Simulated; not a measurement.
## 1T-MnO2 monolayer in a perpendicular field

Aim: how the 1T-MnO2 monolayer screens a field along its normal, and what the field does to its bands. A positive field points along +c.

Calculated with an electronic-structure code; plane-wave DFT, PBE-D3(BJ), built-in PAW.

## 1. The structure

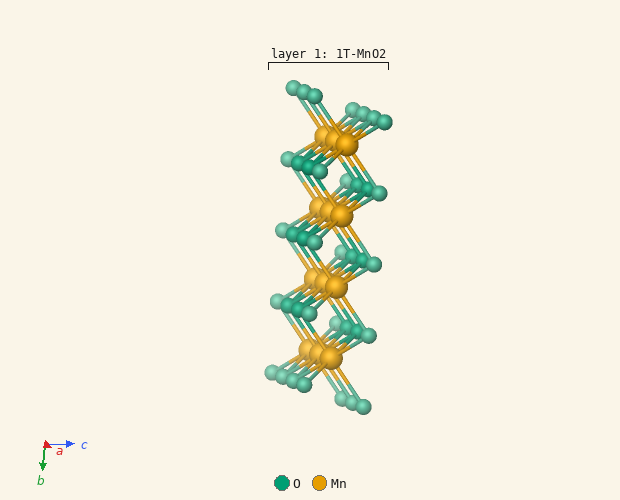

The starting structure, seen from the side, with the c axis across the page (oxygen teal, manganese orange). 2×3×1 cells are drawn. Some periodic images of atoms are drawn too.

The cell holds 3 atoms: 2 O and 1 Mn. Cell: a = 2.784 Å, b = 2.784 Å, c = 35.241 Å, α = 90.0°, β = 90.0°, γ = 120.0°. Vacuum lies along c.

## 2. Relaxing the slab

The starting cell is a guess, so the in-plane lattice and the atoms are relaxed first, with the slab cut off from its images along the normal.

The input, input.yaml:

```yaml
crystal:
  lattice:
    - [2.783753, 0.0, 0.0]
    - [-1.3918765, 2.4108008159, 0.0]
    - [0.0, 0.0, 35.2407170856]
  atoms:
    - { symbol: O, position: [0.6666666667, 0.3333333333, 0.4696272201] }
    - { symbol: Mn, position: [0.0, 0.0, 0.5], spin: 4.0 }
    - { symbol: O, position: [0.3333333333, 0.6666666667, 0.5303727799] }
  periodic: [true, true, false]
magnetization:
  spin_polarized: true
kpoints:
  mp_grid: { grid: [12, 12, 1] }
hamiltonian:
  xc: pbe
  dispersion: d3bj
scf:
  occupations: { method: fermi_dirac, width: 0.05 }
  convergence: { dr2_threshold: 1.0e-09 }
relax:
  f_tol: 0.004
  max_steps: 90
  cell: {}
output:
  write_potential: true
  write_density: true
  volumetric_format: npy
```

Command:

```
$ dft run input.yaml --threads 2 --pin off --max-ram 3072MiB --backend cpu --events-out ev --progress --plain --runs-dir out
```

Numbers of over 12 decimals in the logs are rounded to 6 here.

Log:

```text
Warning: relax.cell: scf.convergence.dr2_threshold = 1e-9 eV is looser than the 2.03531942183e-10 eV advised for a relaxation that steers and ends on the stress (1e-10 eV for each atom of the cell: 3, times the square of relax.cell.stress_2d_tol = 0.05 N/m over 12.1 Å (the atoms' height at the walk's start and 5 Å past either face), 4.118e-2 GPa, over a crystal's default 0.05). What an SCF threshold leaves in a stress goes as its square root, and in the free energy as the threshold itself, and one threshold admits the most on a small cell: [figures from the program's tests cut] Set scf.convergence.dr2_threshold to 2.03531942183e-10 eV or tighter. [rest of the remark cut]
Engine: dft, x86_64-unknown-linux-gnu
Pseudopotentials: kind: paw
Pseudopotential: O, paw, valence charge 6, recommended cutoff 420 eV (normal), O.paw
Pseudopotential: Mn, paw, valence charge 15, recommended cutoff 420 eV (normal), Mn.paw
Functional definition: PBE
  parameter kappa = 0.804
  parameter beta = 0.066725
  exchange = pbe_x(kappa = kappa, mu = beta*pi^2/3)
  correlation = pbe_c(beta = beta)
Crystal: 3 atoms, lattice volume = 236.503 Å³
Basis set: ecut = 420 eV, 4689 PW (Γ), exchange–correlation on 40×40×480 points (8 copies of the dense FFT grid, shifted against one another)
Bands: 20, of which v1, the nominal top of the filled ones, is band 14 counted from 1 (13 counted from 0)
Symmetry: 12 space group operations
Space group: P-3m1 (ITA 164), of the structure as read, at distance tolerance 6.2e-5 Å
Magnetic group: BNS 164.85 (UNI 1315), of the structure as read, at distance tolerance 6.2e-5 Å
k-points: 19 of 144
Non-local potential: O, projectors of the file, l = 0: 2, l = 1: 2, l = 2: 1
Non-local potential: Mn, projectors of the file, l = 0: 3, l = 1: 2, l = 2: 3, l = 3: 1
PAW form: soft (Blöchl's): semilocal exchange-correlation on the pseudo side does not see the compensation charge
PAW one-centre angular grid: O, 110 points (default); XC on 64 Gauss nodes
PAW one-centre angular grid: Mn, 590 points (default); XC on 64 Gauss nodes
Initial density: superposition of atomic densities (neutral atoms: chi_scale 0, normalization atom)
Starting moments: Σ|m| = 4 μB on 1 of 3 sites
Initial wavefunctions: pseudopotential atomic-orbital guess
Functional: x = pbe(κ = 0.804, μ = 0.219515), c = pbe(β = 0.066725)
SCF iter   1: F=—  HF=-5036.960836 eV  |F-HF|=—  |Δ(HF+E_count)|=         —  Δρ=5.19e-2 (↑5.19e-2 ↓3.31e-2)  dr2=1.42e1  dr2_m=7.90e-1  M=3.000 μB ∫|m|=3.249 μB  β_m=0.30  ethr=3.10e-3  ⟨swp⟩=13.3  Hψ=6484  notcnv=0
Mixer restart at iter 1: flushing history
preconditioner: auto → Resta (q_TF=auto, 1.900 Å⁻¹)  ε∞=1.5  [insulator: Δε(μ)=1.998 eV  Ē_g=14.361 eV  σ=0.050 eV  W_gap=1.00  n_scr=20 (ndim 8)  ℏωp=10.5 eV  f_vac=0.842  D(μ)=0.00/eV (n_scr^D=0)  ε∞_Penn≈1.5  vacuum switching on, ρ_ref=1.5e-2 e/Å³]
spin=Collinear: Resta preconditioning applied to the charge; magnetization (m = ρ↑ − ρ↓) channel mixes plain (no charge-response kernel on spin).
SCF iter   2: F=—  HF=-5032.827248 eV  |F-HF|=—  |Δ(HF+E_count)|=    4.13e0  Δρ=1.44e-2 (↑1.42e-2 ↓1.44e-2)  dr2=7.47e-1  dr2_m=1.45e-1  M=3.000 μB ∫|m|=3.396 μB  β_m=0.29  ethr=3.10e-3  ⟨swp⟩=5.6  Hψ=2699  notcnv=0  defer=61
SCF iter   3: F=—  HF=-5033.238368 eV  |F-HF|=—  |Δ(HF+E_count)|=   4.11e-1  Δρ=9.90e-3 (↑9.90e-3 ↓9.42e-3)  dr2=1.55e-1  dr2_m=1.19e-1  M=3.000 μB ∫|m|=3.305 μB  β_m=0.59  ethr=2.77e-3  ⟨swp⟩=3.7  Hψ=1864  notcnv=0  defer=61
SCF iter   4: F=—  HF=-5033.752971 eV  |F-HF|=—  |Δ(HF+E_count)|=         —  Δρ=6.90e-3 (↑2.94e-3 ↓6.90e-3)  dr2=5.75e-2  dr2_m=5.02e-2  M=3.000 μB ∫|m|=3.062 μB  β_m=0.59  ethr=5.72e-4  ⟨swp⟩=4.9  Hψ=2250  notcnv=0  defer=62
SCF iter   5: F=—  HF=-5033.784875 eV  |F-HF|=—  |Δ(HF+E_count)|=   3.19e-2  Δρ=3.20e-3 (↑3.20e-3 ↓2.74e-3)  dr2=1.54e-3  dr2_m=1.82e-2  M=3.000 μB ∫|m|=3.034 μB  β_m=0.79  ethr=2.13e-4  ⟨swp⟩=4.2  Hψ=1819  notcnv=0  defer=64
SCF iter   6: F=—  HF=-5033.787391 eV  |F-HF|=—  |Δ(HF+E_count)|=   2.52e-3  Δρ=9.49e-4 (↑9.49e-4 ↓7.18e-4)  dr2=9.27e-5  dr2_m=1.50e-3  M=3.000 μB ∫|m|=3.027 μB  β_m=0.90  ethr=5.69e-6  ⟨swp⟩=3.6  Hψ=2043  notcnv=0  defer=65
SCF iter   7: F=—  HF=-5033.787626 eV  |F-HF|=—  |Δ(HF+E_count)|=   2.34e-4  Δρ=2.42e-4 (↑1.16e-4 ↓2.42e-4)  dr2=2.88e-4  dr2_m=1.46e-5  M=3.000 μB ∫|m|=3.026 μB  β_m=0.81  ethr=3.43e-7  ⟨swp⟩=4.1  Hψ=1849  notcnv=0  defer=66
SCF iter   8: F=—  HF=-5033.787607 eV  |F-HF|=—  |Δ(HF+E_count)|=   1.85e-5  Δρ=4.12e-5 (↑4.12e-5 ↓3.42e-5)  dr2=1.25e-5  dr2_m=9.25e-8  M=3.000 μB ∫|m|=3.026 μB  β_m=0.77  ethr=3.43e-7  ⟨swp⟩=2.7  Hψ=1229  notcnv=0  defer=66
SCF iter   9: F=—  HF=-5033.787604 eV  |F-HF|=—  |Δ(HF+E_count)|=   3.42e-6  Δρ=1.05e-5 (↑4.64e-6 ↓1.05e-5)  dr2=2.96e-7  dr2_m=5.83e-8  M=3.000 μB ∫|m|=3.026 μB  β_m=0.80  ethr=4.62e-8  ⟨swp⟩=3.6  Hψ=1686  notcnv=0  defer=66
SCF iter  10: F=—  HF=-5033.787604 eV  |F-HF|=—  |Δ(HF+E_count)|=   1.43e-8  Δρ=1.01e-6 (↑1.01e-6 ↓9.05e-7)  dr2=3.78e-9  dr2_m=5.52e-10  M=3.000 μB ∫|m|=3.026 μB  β_m=0.88  ethr=1.10e-9  ⟨swp⟩=3.8  Hψ=1613  notcnv=0  defer=66
SCF iter  11: F=—  HF=-5033.787604 eV  |F-HF|=—  |Δ(HF+E_count)|=  8.80e-10  Δρ=2.68e-7 (↑2.68e-7 ↓1.54e-7)  dr2=4.67e-10  dr2_m=3.45e-11  M=3.000 μB ∫|m|=3.026 μB  β_m=0.90  ethr=1.40e-11  ⟨swp⟩=3.3  Hψ=1542  notcnv=0  defer=66
SCF iter  12: F=-5033.787604 eV  HF=-5033.787604 eV  |F-HF|=1.55e-11  |Δ(HF+E_count)|=  1.75e-10  Δρ=7.36e-8 (↑3.39e-8 ↓7.36e-8)  dr2=1.25e-11  dr2_m=4.35e-12  M=3.000 μB ∫|m|=3.026 μB  ethr=1.73e-12  ⟨swp⟩=8.1  Hψ=5191  notcnv=0
SCF 1 converged in 12 iterations: F = -5033.787604 eV  dr2 = 1.25e-11
  greatest PAW one-centre occupation: 1.000 electrons in one spin orbital (limit 2), on the Mn atom at site 1 (counted from 0), in its partial waves of l = 0
relax step   1: F+E_penalty+E_count = -5033.78760397 eV  Δ(F+E_penalty+E_count) = +0.000e0 eV  max|allowed force component| = 1.444e0 eV/Å  Δτ_max = 0.0000 Å  P = +1.957 N/m  Ω = 236.503 Å³  fix = [c, alpha, beta]  reactions: c +0.000 N/m  (12 SCF iters, accepted)
Crystal: 3 atoms, lattice volume = 247.955 Å³
Basis set: ecut = 420 eV, 4881 PW (Γ), exchange–correlation on 40×40×480 points (8 copies of the dense FFT grid, shifted against one another)
Initial density: handed on by an earlier stage of this run
Starting moments: Σ|m| = 4 μB on 1 of 3 sites; this step starts from the density that it was given
Initial wavefunctions: those handed on with the density
iter 1 solved again at ethr=1.22e-4 eV; its pass at ethr=3.10e-3 eV (dr2=3.31e-2 eV) is discarded
[...]
relax step   6: F+E_penalty+E_count = -5033.97046640 eV  Δ(F+E_penalty+E_count) = -1.245e-2 eV  max|allowed force component| = 1.336e-3 eV/Å  Δτ_max = 0.0000 Å  P = +0.353 N/m  Ω = 249.965 Å³  fix = [c, alpha, beta]  reactions: c +0.000 N/m  stress off target by 3.53e-1 N/m on what of the cell is left free  SCF on the basis re-selected at this cell (its energy is not comparable with the rows above)  (9 SCF iters)
[...]
relax step   7: F+E_penalty+E_count = -5033.97021042 eV  Δ(F+E_penalty+E_count) = +2.560e-4 eV  max|allowed force component| = 6.008e-5 eV/Å  Δτ_max = 0.0021 Å  P = +0.025 N/m  Ω = 250.833 Å³  energy of the carried Pulay correction = -5.426e-4 eV  fix = [c, alpha, beta]  reactions: c +0.000 N/m  (9 SCF iters, accepted)
iter 1 solved again at ethr=9.03e-8 eV; its pass at ethr=3.10e-3 eV (dr2=2.44e-5 eV) is discarded
SCF iter   1: F=—  HF=-5033.970420 eV  |F-HF|=—  |Δ(HF+E_count)|=         —  Δρ=1.49e-5 (↑1.49e-5 ↓1.43e-5)  dr2=1.08e-7  dr2_m=4.54e-9  M=3.000 μB ∫|m|=3.041 μB  β_m=0.65  ethr=9.03e-8  ⟨swp⟩=6.5  Hψ=9700  notcnv=0
preconditioner: auto → Resta (q_TF=auto, 1.882 Å⁻¹)  ε∞=1.7  [insulator: Δε(μ)=1.094 eV  Ē_g=12.499 eV  σ=0.050 eV  W_gap=1.00  n_scr=20 (ndim 8)  ℏωp=10.2 eV  f_vac=0.858  D(μ)=0.00/eV (n_scr^D=0)  ε∞_Penn≈1.7  vacuum switching on, ρ_ref=1.1e-2 e/Å³]
spin=Collinear: Resta preconditioning applied to the charge; magnetization (m = ρ↑ − ρ↓) channel mixes plain (no charge-response kernel on spin).
SCF iter   2: F=—  HF=-5033.970772 eV  |F-HF|=—  |Δ(HF+E_count)|=   3.52e-4  Δρ=5.29e-6 (↑5.29e-6 ↓5.07e-6)  dr2=3.10e-8  dr2_m=7.50e-10  M=3.000 μB ∫|m|=3.041 μB  β_m=0.52  ethr=4.01e-10  ⟨swp⟩=4.1  Hψ=2029  notcnv=0
SCF iter   3: F=—  HF=-5033.970825 eV  |F-HF|=—  |Δ(HF+E_count)|=   5.30e-5  Δρ=2.62e-6 (↑2.62e-6 ↓2.50e-6)  dr2=3.45e-9  dr2_m=1.67e-10  M=3.000 μB ∫|m|=3.041 μB  β_m=0.56  ethr=1.15e-10  ⟨swp⟩=3.4  Hψ=1482  notcnv=0
SCF iter   4: F=—  HF=-5033.970862 eV  |F-HF|=—  |Δ(HF+E_count)|=   3.74e-5  Δρ=2.51e-7 (↑2.51e-7 ↓1.92e-7)  dr2=1.18e-10  dr2_m=1.13e-11  M=3.000 μB ∫|m|=3.041 μB  β_m=0.53  ethr=1.28e-11  ⟨swp⟩=4.1  Hψ=1798  notcnv=0  defer=1
iter 5 met the thresholds in force, and the SCF goes on: an eigenvalue changes by 5.91 meV, over its tolerance of 0.05 meV (output.eigenvalues, Limitations)
SCF iter   5: F=-5033.970863 eV  HF=-5033.970863 eV  |F-HF|=2.35e-8  |Δ(HF+E_count)|=   9.24e-7  Δρ=9.42e-8 (↑6.93e-8 ↓9.42e-8)  dr2=7.18e-11  dr2_m=1.36e-12  M=3.000 μB ∫|m|=3.041 μB  β_m=0.77  ethr=1.00e-12  ⟨swp⟩=17.4  Hψ=6374  notcnv=0
iter 6 met the thresholds in force, and the SCF goes on: an eigenvalue changes by 0.12 meV, over its tolerance of 0.05 meV (output.eigenvalues, Limitations)
SCF iter   6: F=-5033.970863 eV  HF=-5033.970863 eV  |F-HF|=5.75e-10  |Δ(HF+E_count)|=   2.31e-8  Δρ=1.67e-8 (↑1.67e-8 ↓8.72e-9)  dr2=1.16e-12  dr2_m=5.76e-14  M=3.000 μB ∫|m|=3.041 μB  β_m=1.00  ethr=1.00e-12  ⟨swp⟩=9.4  Hψ=4684  notcnv=0
Mixer restart at iter 6: flushing history
SCF iter   7: F=-5033.970863 eV  HF=-5033.970863 eV  |F-HF|=7.91e-11  |Δ(HF+E_count)|=  4.44e-10  Δρ=6.37e-8 (↑6.37e-8 ↓6.25e-8)  dr2=3.89e-11  dr2_m=8.73e-14  M=3.000 μB ∫|m|=3.041 μB  ethr=1.00e-12  ⟨swp⟩=8.9  Hψ=4656  notcnv=0
SCF 8 converged in 7 iterations: F = -5033.970863 eV  dr2 = 3.89e-11
relax step   8: F+E_penalty+E_count = -5033.97086334 eV  Δ(F+E_penalty+E_count) = -6.529e-4 eV  max|allowed force component| = 1.330e-4 eV/Å  Δτ_max = 0.0000 Å  P = +0.032 N/m  Ω = 250.833 Å³  fix = [c, alpha, beta]  reactions: c +0.000 N/m  stress off target by 3.15e-2 N/m on what of the cell is left free  SCF on the basis re-selected at this cell (its energy is not comparable with the rows above)  (7 SCF iters)
basis re-selected at this cell: Δ(F+E_penalty+E_count) = -6.529e-4 eV, ΔP = +0.006 N/m vs the last step (what re-selecting the basis moved, of the pressure what is left beyond the Pulay correction that the steps carried, after the strain that the cell walked since its last selection, with what the two solves' SCF thresholds leave and, on support functions, any second-order correction that the steps lacked; it is no m [...]
WARN: The output density's exchange-correlation potential varies sharply where the density is thin. Do not read a vacuum level from v_tot or v_xc, or from such a field of the output density. On a cell that repeats whose density bears no net charge and no dipole along the vacuum's axis use v_es (v_loc + v_h of the components); under efield.dipole_correction with no amplitude use v_es + v_field, which holds any externa [...]
SCF converged after 7 iterations
an eigenvalue changed by more than its tolerance at an iteration that met the thresholds in force, so the SCF went on 2 times, its first undamped step at iteration 6: the last check found none over its tolerance
Magnetization: 3.0000 μB (15.0000 up, 12.0000 down)
Absolute magnetization: 3.0421 μB (∫|ρ↑−ρ↓|, with the PAW one-centre terms)
Spin contamination: 0.0350 ħ² per cell (⟨S²⟩ above its minimum at these occupations)
Per-site moments (μB) at R_I (Å): [(0.046180, 0.789001), (2.507157, 0.789001), (0.046180, 0.789001)]
Free energy (F): -5033.970863 eV
Harris-Foulkes:  -5033.970863 eV  (|F-HF|=7.91e-11)
Internal energy: -5033.970862 eV  (E = F + TS)
E sigma→0 (E₀):  -5033.970863 eV
Entropy (-TS):   -0.000001 eV (-0.000 meV/atom)
Fermi energy:    -7.126467 eV
--- Per-component energies (eV) ---
  E_band       = -777.512118
  E_kinetic    = 648.281011
  E_local      = -76016.432363  (includes V_loc(G=0)·N_el)
  E_nonlocal   = 333.673469
  E_hartree    = 37474.772131
  E_xc         = -260.340882
  E_vxc        = -332.594505  (∫ρ·V_xc dr)
  E_paw        = -1610.757666  (= ΣΔE_a)
  E_vpaw       = -359.989284  (= ΣTr[D̂ρ^β])
  E_aug_tail   = 0.004810  (compensation charges beyond the density's cutoff)
  E_ewald      = 34397.094005
  E_disp       = -0.265378  (pairwise vdW)
  E_smearing   = -0.000001  (= −TS)
  E_closure    = -0.000000  (closes the sum)
  Σ components = -5033.970863   (vs F -5033.970863, Δ=0.00e0)
--- Forces (eV/Å), atoms counted from 1 ---
  atom   1  O      0.00000000     0.00000000    -0.00013298
  atom   2  Mn     0.00000000     0.00000000     0.00000000
  atom   3  O      0.00000000    -0.00000000     0.00013298
  max |Σ_I F_I| component: 1.85e-17 eV/Å
--- 2D stress c σ (N/m, compression-positive) ---
        0.031535       0.000000      -0.000000
        0.000000       0.031535      -0.000000
       -0.000000      -0.000000       0.000000
  P = ½ c Tr σ = 0.0315 N/m
--- Band table (eV; the first three rows and the last of 38) ---
  k-point 0 ↑: bands = [... 10 lower, -9.8877, -9.3107, -8.9037, -8.9037, -7.7626, -4.6334, -4.6334, -0.9177, ... 2 higher]
  k-point 1 ↑: bands = [... 10 lower, -10.1235, -9.1523, -8.9449, -8.7145, -7.7221, -4.8655, -4.6855, -0.6918, ... 2 higher]
  k-point 2 ↑: bands = [... 10 lower, -10.5213, -9.0879, -8.7370, -8.4692, -7.7376, -5.3774, -4.7970, -0.0826, ... 2 higher]
  k-point 18 ↓: bands = [... 10 lower, -10.2588, -10.2231, -6.2623, -5.4686, -5.4686, -3.9885, -3.9885, 6.1054, ... 2 higher]
  the weakly bound empty levels are not read free of the cell's end (no_gap_told)
--- Relaxed structure (6 steps of the walk, 6 accepted, 2 SCFs on fresh bases) ---
  F+E_penalty+E_count = -5033.97086334 eV   max|allowed force component| = 1.330e-4 eV/Å   (the final SCF, on the basis selected at the relaxed cell)
  cell:  # Å, volume = 250.8329 Å³
    - [2.866847, 0.0, 0]
    - [-1.433424, 2.482763, 0]
    - [0, 0, 35.2407170856]
  atoms:
    - { symbol: O, position: [0.666667, 0.333333, 0.472798] }
    - { symbol: Mn, position: [0, 0, 0.5] }
    - { symbol: O, position: [0.333333, 0.666667, 0.527202] }
```

Elapsed: 45 s, on 2 threads of Intel Xeon Platinum 8375C at 2.90GHz (Ice Lake), shared host; peak memory 0.66 GiB; 85 s of CPU time.

The steps of the relaxation:

```
step  energy less that of the first step (eV)  largest force component (eV/Å)  volume (Å³)
   1                                   0.0000                          1.4440       236.50
   2                                  -0.1595                          0.4499       247.95
   3                                  -0.1695                          0.0045       247.26
   4                                  -0.1705                          0.0057       249.75
   5                                  -0.1704                          0.0000       249.97
  6*                                  -0.1829                          0.0013       249.97
   7                                  -0.1826                          0.0001       250.83
  8*                                  -0.1833                          0.0001       250.83
```

Relaxation steps marked * repeat the geometry before them on a plane-wave basis chosen anew for their cell, so energy and pressure can jump there.

Forces are held to the 12 operations that the run works with; a distortion that breaks them can't arise in this run.

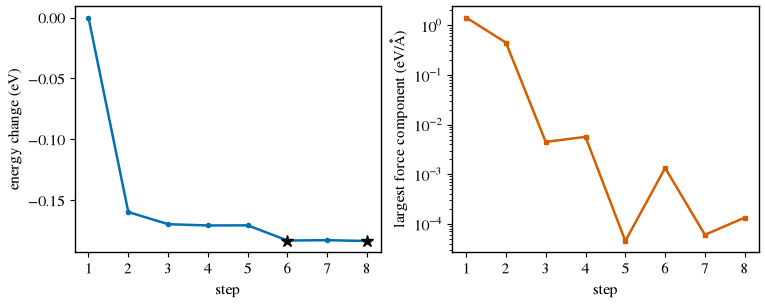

Energy and largest force along the relaxation. Stars mark steps on a basis chosen anew.

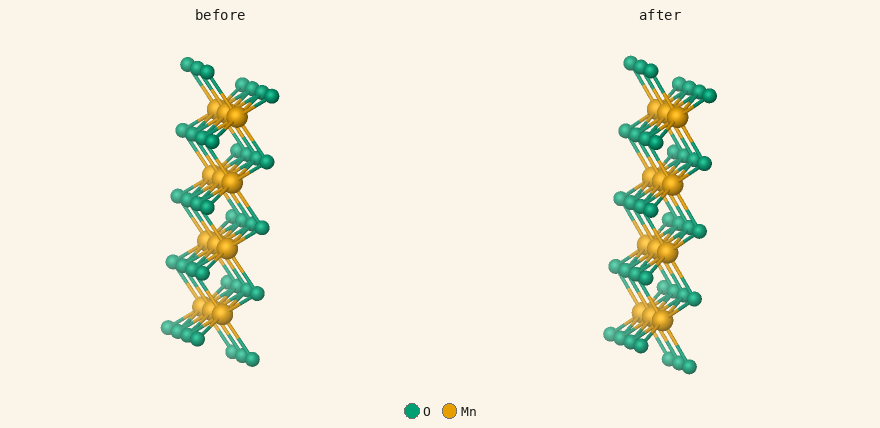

Before and after, at one scale.

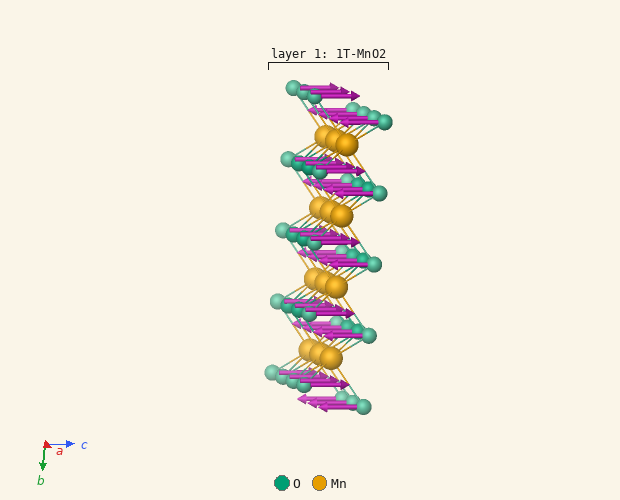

Displacements in the relaxation, exaggerated, measured against the changing cell; the longest in the cell stands for 0.11 Å. 2×3×1 cells are drawn. Some periodic images of atoms are drawn too.

```
cell as run  before  after  change
      a (Å)   2.784  2.867  +3.0 %
      b (Å)   2.784  2.867  +3.0 %
```

The atoms that moved most (Å, along periodic axes as changes of fractional coordinates times the final cell, across vacuum about the mean position):

```
atom     dx     dy      dz  length
  O1  0.000  0.000   0.112   0.112
  O3  0.000  0.000  -0.112   0.112
```

Final coordinates:

```xyz
3
Lattice="2.8668 0.0000 0.0000 -1.4334 2.4828 0.0000 0.0000 0.0000 35.2407" Properties=species:S:1:pos:R:3
O     1.4334    0.8276   16.6618
Mn    0.0000    0.0000   17.6204
O     0.0000    1.6552   18.5790
```

This step gave:

| Property | Result |
| --- | --- |
| total moment | 3.000 μB |
| site moments | 0.04618, 2.507, 0.04618 μB |

Site moment by atom:

```
atom  site moment (μB)
  O1              0.05
 Mn2              2.51
  O3              0.05
```

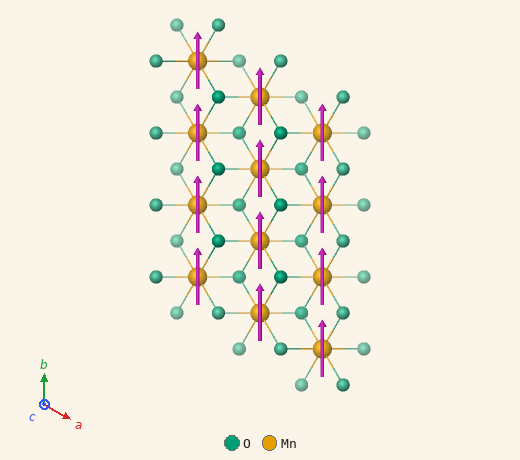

Site moment as arrows, the longest 2.51 μB. Up and down stand for the sign. Arrows give size and sign along the axis of quantisation, drawn up and down the page. 2×3×1 cells are drawn. Some periodic images of atoms are drawn too.

The lattice constant a goes from 2.784 to 2.867 Å.

[end of part 1 of 2]

[Logs are printed without paths, hosts, clocks, repeated set-up lines and the standing remarks that a program may print on its own settings, such as how far it seeks lower states.]

[Hosts, paths, dates, database ids (printed as entryN), source tags and the programs' standing remarks are cut or masked in the printed files.]

[Maps of the electrostatic potential energy from the program leave out the sawtooth potential of an applied field or a dipole correction, so their vacuum need not be flat; planar profiles and work functions include it.]
